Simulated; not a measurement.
# CH (SMILES [CH]): UHSE06/6-311G(d,p)

Aim: the electronic atomisation energy of CH at UHSE06/6-311G**, from 3 runs. 

The calculation is run with an electronic-structure code.

55 further runs of the same task are left out: 2 that didn't finish, 53 set aside as unsound or not needed.

## 1. The system as given

CH has 2 atoms, charge 0, and is taken as a doublet. SMILES: `[CH]`. Geometry: relaxed at PBE0-D4/def2-TZVP.

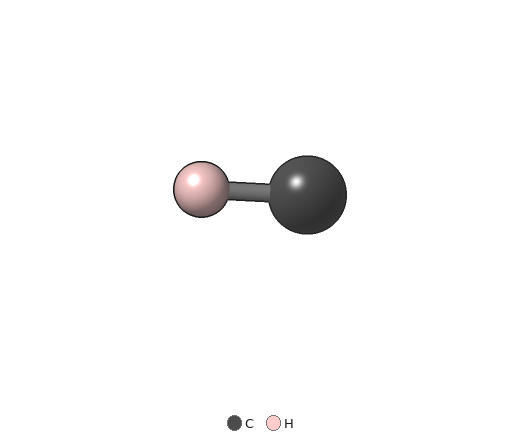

The structure, seen from a chosen angle (carbon dark grey, hydrogen pink).

## 2. The energy at UHSE06/6-311G(d,p)

Input file run.yaml:

```yaml
basis:
  gaussian: {orbitals: 6-311G_st__st_.json}
crystal:
  periodic: [false, false, false]
  atoms:
    - symbol: C
      position_ang: [0.000000, 0.000000, -0.004060]
    - symbol: H
      position_ang: [-0.000000, -0.000000, 1.118400]
magnetization: {spin_polarized: true, initial_magnetization: 1}
hamiltonian: {xc: hse06}
accuracy: high
```

The basis set 6-311G** is read from a file made from the Basis Set Exchange's data (not shown).

Launch:

```sh
dft run run.yaml --threads 1 --pin off --max-ram 3480MiB --events-out events.jsonl --progress --plain --runs-dir runs
```

The log of the run:

```text
Warning: RAYON_NUM_THREADS=1 ignored (pool sized by the plan → 1); use --threads N
Functional definition: HSE06
  name "HSE06"
  parameter a = 0.25
  parameter omega = 0.11/bohr
  exchange = pbe_x - a*pbe_x_sr(omega) + a*exact_x_sr(omega)
  correlation = pbe_c
362 factors; integrals over basis functions are off by at most 1.1e-8 eV
49 factors; integrals over basis functions are off by at most 9.2e-10 eV
mean field evaluation 1: about -1045.4769 eV, gradient 6.9e0 eV
mean field evaluation 2: about -1045.6500 eV, gradient 4.2e0 eV
mean field evaluation 4: about -1045.7515 eV, gradient 7.6e-2 eV
mean field evaluation 8: about -1045.7486 eV, gradient 2.7e-3 eV
mean field evaluation 16: about -1045.7486 eV, gradient 7.1e-8 eV
mean field evaluation 32: about -1045.4769 eV, gradient 6.9e0 eV
mean field -1045.75865943 eV, -38.4309218932 hartree, gradient 3.0e-8 eV, S^2 0.886117; 4 other end points of the search recorded, 0 dependent functions left out
reference -1045.75866134 eV, -38.4309219636 hartree; 4, 3 occupied and 20, 21 virtual orbitals, 362 factors
Total energy: -1045.75866134 eV, -38.4309219636 hartree
```

It took 1.9 s on 1 thread of Arm Neoverse V1, shared host.

## 3. The C atom, same level

Input file input.yaml:

```yaml
crystal:
  periodic: [false, false, false]
  atoms:
    - {symbol: C, position_ang: [0.000000, 0.000000, 0.000000]}
basis:
  gaussian:
    orbitals: 6-311G_st__st_.json
magnetization:
  spin_polarized: true
  initial_magnetization: 2
hamiltonian:
  xc: hse06
accuracy: high
```

The basis set 6-311G** is read from a file made from the Basis Set Exchange's data (not shown).

Launch:

```sh
dft run input.yaml --threads 1 --pin off --max-ram 3480MiB --events-out events.jsonl --progress --plain --runs-dir runs
```

The log of the run, shortened:

```text
Warning: RAYON_NUM_THREADS=1 ignored (pool sized by the plan → 1); use --threads N
[... 6 set-up lines as earlier in the session ...]
140 factors; integrals over basis functions are off by at most 2.2e-9 eV
35 factors; integrals over basis functions are off by at most 1.1e-9 eV
mean field evaluation 1: about -1028.4855 eV, gradient 4.0e0 eV
mean field evaluation 2: about -1028.5669 eV, gradient 1.3e0 eV
mean field evaluation 4: about -1028.5766 eV, gradient 3.3e-1 eV
mean field evaluation 8: about -1028.5772 eV, gradient 3.8e-4 eV
mean field evaluation 16: about -1028.5772 eV, gradient 1.1e-8 eV
mean field -1028.57716779 eV, -37.7995137215 hartree, gradient 1.1e-8 eV, S^2 2.002562; 0 other end points of the search recorded, 0 dependent functions left out
reference -1028.57716942 eV, -37.7995137815 hartree; 4, 2 occupied and 14, 16 virtual orbitals, 140 factors
Total energy: -1028.57716942 eV, -37.7995137815 hartree
```

Wall time 0.52 s (1 thread of Arm Neoverse V1, shared host).

## 4. The H atom at the same level

Input file job.yaml:

```yaml
crystal:
  periodic: [false, false, false]
  atoms:
    - {symbol: H, position_ang: [0.000000, 0.000000, 0.000000]}
basis:
  gaussian:
    orbitals: 6-311G_st__st_.json
magnetization:
  spin_polarized: true
  initial_magnetization: 1
hamiltonian:
  xc: {name: HSE06}
accuracy: high
```

The basis set 6-311G** is read from a file made from the Basis Set Exchange's data (not shown).

Run the same way, it converges to -0.50075 Eh (log not shown).

## 5. What came out

Level: UHSE06/6-311G**.

| quantity | value |
| --- | --- |
| molecule: total energy | -38.43092 Eh |
| molecule: ⟨S²⟩ | 0.886 |
| C atom: total energy | -37.79951 Eh |
| C atom: ⟨S²⟩ | 2.003 |
| H atom: total energy | -0.50075 Eh |
| H atom: ⟨S²⟩ | 0.750 |
| electronic atomisation energy | 3.555 eV |

**Reading.** Taking the molecule apart into free atoms costs 3.56 eV (343 kJ/mol), before zero-point energy and without spin-orbit coupling. ⟨S²⟩ (molecule) is 0.89 where a pure doublet has 0.75: the reference is spin-contaminated.
